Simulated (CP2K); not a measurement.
**Si3H7 (SMILES [SiH3][SiH][SiH3]) at GFN1-xTB**

What is the energy change on altering one bond length of Si3H7 at GFN1-xTB? 

The results are computed with CP2K 2026.2.

5 further runs of the same task are left out: 5 set aside as unsound or not needed. Runs told in other sessions of the task aren't counted.

### Step 1. Starting point

The species is Si3H7 (10 atoms), meant as a doublet with charge 0. As SMILES, `[SiH3][SiH][SiH3]`. The coordinates come from a PBE0-D4/def2-TZVP relaxation.

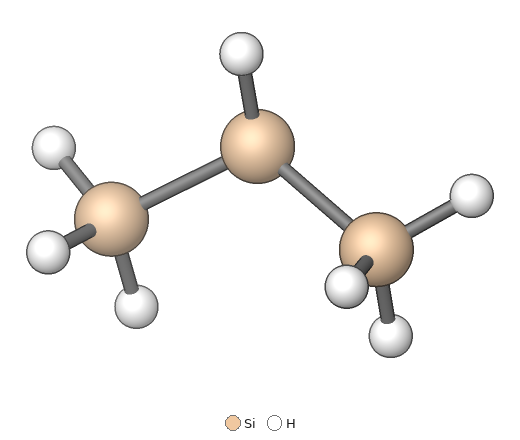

The structure, seen from a chosen angle (silicon light orange, hydrogen white).

### Step 2. A single-point energy at GFN1-xTB

Input file run.inp:

```
&GLOBAL
 PROJECT run
 RUN_TYPE ENERGY
 PRINT_LEVEL MEDIUM
&END GLOBAL

&FORCE_EVAL
 METHOD Quickstep
 &DFT
  MULTIPLICITY 2
  UNRESTRICTED_KOHN_SHAM T
  &QS
   METHOD XTB
   EPS_DEFAULT 1.0E-10
   &XTB
    GFN_TYPE 1
    CHECK_ATOMIC_CHARGES F
   &END XTB
  &END QS
  &POISSON
   PERIODIC NONE
   POISSON_SOLVER ANALYTIC
  &END POISSON
  &SCF
   SCF_GUESS ATOMIC
   EPS_SCF 1.0E-07
   MAX_SCF 100
   ADDED_MOS 8
   &DIAGONALIZATION
    ALGORITHM STANDARD
   &END DIAGONALIZATION
   &MIXING
    METHOD BROYDEN_MIXING
    ALPHA 0.2
    NBUFFER 8
   &END MIXING
   &SMEAR ON
    METHOD FERMI_DIRAC
    ELECTRONIC_TEMPERATURE [K] 300
    FIXED_MAGNETIC_MOMENT 1.0
   &END SMEAR
  &END SCF
  &PRINT
   &MOMENTS
    PERIODIC F
    REFERENCE COM
    MAX_MOMENT 1
   &END MOMENTS
   &MO ON
    ENERGIES T
    OCCUPATION_NUMBERS T
    NDIGITS 6
    &EACH
     QS_SCF 0
    &END EACH
    ADD_LAST NUMERIC
   &END MO
   &HIRSHFELD OFF
   &END HIRSHFELD
  &END PRINT
 &END DFT
 &SUBSYS
  &CELL
   ABC 12.6 12 13.1
   PERIODIC NONE
  &END CELL
  &COORD
   UNIT bohr
   Si    -2.5074776     1.6155269    -2.2850568
   Si     1.3594690    -0.2486880    -1.3598469
   Si     1.8904820    -1.8959622     2.6760412
   H     -4.5578304    -0.1232101    -1.4685062
   H     -2.7281976     2.0594235    -5.0512379
   H     -2.8449827     4.0778400    -0.9616816
   H      3.5636455     1.2702739    -2.2385696
   H     -0.3365602    -3.4950485     3.2905801
   H      2.1070446     0.1211314     4.6285062
   H      4.2112547    -3.4776630     2.7756297
  &END COORD
  &TOPOLOGY
   &CENTER_COORDINATES
   &END CENTER_COORDINATES
  &END TOPOLOGY
 &END SUBSYS
&END FORCE_EVAL
```

Started as:

```console
$ OMP_NUM_THREADS=1 cp2k.psmp -i run.inp > run.out 2>&1
```

Standard output, cut to the lines that bear on the results:

```text
CP2K| version string:                                       CP2K version 2026.2
[...]
 GLOBAL| Method name                                                        CP2K
[...]
 GLOBAL| Run type                                                         ENERGY
[...]
                             - Atoms:                                         10
[...]
                             - Spherical basis functions:                     41
[...]
 Number of electrons:                                                         10
[...]
     1 NoMix/Diag. 0.20E+00    0.0     0.09389618        -9.2301764460 -9.23E+00
[...]
    34 Broy./Diag. 0.20E+00    0.0     0.00000008        -9.2468196488  1.07E-07
  *** SCF run converged in    34 steps ***
[...]
  Fermi energy:                                                -0.34344131047755
[...]
 TB_DIPOLE| Moment [Debye]          0.02923465      -0.19243913      -0.16251259
 TB_DIPOLE| Derivative [a.u.]       0.00000000       0.00000000       0.00000000
[...]
 ENERGY| Total FORCE_EVAL ( QS ) energy [hartree]             -9.246819648796947
[...]
```

Wall time 0.4 s (1 thread of Arm Neoverse V1, shared host); peak memory 0.15 GiB.

### Step 3. The distorted shape

Input file mol.inp:

```
&FORCE_EVAL
  METHOD QUICKSTEP
  &DFT
    MULTIPLICITY 2
    UNRESTRICTED_KOHN_SHAM T
    ! Quickstep
    &QS
      METHOD XTB
      EPS_DEFAULT 1.0E-10
      &XTB
        GFN_TYPE 1
        CHECK_ATOMIC_CHARGES F
      &END XTB
    &END QS
    &POISSON
      PERIODIC NONE
      POISSON_SOLVER ANALYTIC
    &END POISSON
    ! self-consistent field
    &SCF
      SCF_GUESS ATOMIC
      EPS_SCF 1.0E-07
      MAX_SCF 100
      ADDED_MOS 8
      &DIAGONALIZATION
        ALGORITHM STANDARD
      &END DIAGONALIZATION
      &MIXING
        METHOD BROYDEN_MIXING
        ALPHA 0.2
        NBUFFER 8
      &END MIXING
      &SMEAR ON
        METHOD FERMI_DIRAC
        ELECTRONIC_TEMPERATURE [K] 300
        FIXED_MAGNETIC_MOMENT 1.0
      &END SMEAR
    &END SCF
    &PRINT
      &MOMENTS
        PERIODIC F
        REFERENCE COM
        MAX_MOMENT 1
      &END MOMENTS
      &MO ON
        ENERGIES T
        OCCUPATION_NUMBERS T
        NDIGITS 6
        &EACH
          QS_SCF 0
        &END EACH
        ADD_LAST NUMERIC
      &END MO
      &HIRSHFELD OFF
      &END HIRSHFELD
    &END PRINT
  &END DFT
  &SUBSYS
    ! vacuum box
    &CELL
      ABC 12.6 12.3 13.1
      PERIODIC NONE
    &END CELL
    &COORD
      UNIT bohr
      Si    -1.8393385     2.0952716    -2.4694261
      Si     2.0276081     0.2310568    -1.5442162
      Si     2.5586211    -1.4162174     2.4916719
      H     -3.8896913     0.3565346    -1.6528754
      H     -2.0600585     2.5391683    -5.2356072
      H     -2.1768436     4.5575848    -1.1460509
      H      4.2317847     1.7500187    -2.4229388
      H     -0.3365602    -3.4950485     3.2905801
      H      2.7751838     0.6008762     4.4441370
      H      4.8793938    -2.9979182     2.5912605
    &END COORD
    &TOPOLOGY
      &CENTER_COORDINATES
      &END CENTER_COORDINATES
    &END TOPOLOGY
  &END SUBSYS
&END FORCE_EVAL

&GLOBAL
  PROJECT mol
  RUN_TYPE ENERGY
  PRINT_LEVEL MEDIUM
&END GLOBAL
```

Started as:

```console
$ OMP_NUM_THREADS=1 cp2k.psmp -i mol.inp > mol.out 2>&1
```

Standard output, cut to the lines that bear on the results:

```text
CP2K| version string:                                       CP2K version 2026.2
[...]
 GLOBAL| Method name                                                        CP2K
[...]
 GLOBAL| Run type                                                         ENERGY
[...]
                             - Atoms:                                         10
[...]
                             - Spherical basis functions:                     41
[...]
 Number of electrons:                                                         10
[...]
     1 NoMix/Diag. 0.20E+00    0.0     0.18678539        -9.1885578844 -9.19E+00
[...]
    45 Broy./Diag. 0.20E+00    0.0     0.00000008        -9.2107235875  2.41E-08
  *** SCF run converged in    45 steps ***
[...]
  Fermi energy:                                                -0.34531548097049
[...]
 TB_DIPOLE| Moment [Debye]          0.52321002       0.09896181      -0.23502812
 TB_DIPOLE| Derivative [a.u.]       0.00000000       0.00000000       0.00000000
[...]
 ENERGY| Total FORCE_EVAL ( QS ) energy [hartree]             -9.210723587510946
[...]
```

It took 0.42 s on 1 thread of Arm Neoverse V1, shared host; peak memory 0.15 GiB.

### Step 4. Summary of results

Level: GFN1-xTB.

```
                                                          quantity          value
                                         first shape: total energy    -9.24682 Eh
            first shape: dipole moment (from atomic charges alone)         0.25 D
                   first shape: HOMO energy (highest over α and β)       -9.50 eV
                    first shape: LUMO energy (lowest over α and β)       -9.50 eV
                                    first shape: dispersion energy   -9.47 kJ/mol
                                     distorted shape: total energy    -9.21072 Eh
        distorted shape: dipole moment (from atomic charges alone)         0.58 D
               distorted shape: HOMO energy (highest over α and β)       -9.46 eV
                distorted shape: LUMO energy (lowest over α and β)       -9.46 eV
                                distorted shape: dispersion energy  -10.48 kJ/mol
energy change with the Si3–H8 bond stretched from 1.487 to 1.933 Å       0.982 eV
```

What this shows: With the Si3–H8 bond stretched from 1.487 to 1.933 Å the energy rises by 0.98 eV (94.8 kJ/mol). The first shape isn't relaxed at this level, so the change isn't measured from a minimum. The dipole (first shape) comes from point charges on the atoms alone, without atomic dipoles, so it is partial. HOMO and LUMO (first shape) coincide because both belong to a partly filled level; that is no closing of a gap. The dipole (distorted shape) comes from point charges on the atoms alone, without atomic dipoles, so it is partial. HOMO and LUMO (distorted shape) coincide because both belong to a partly filled level; that is no closing of a gap.
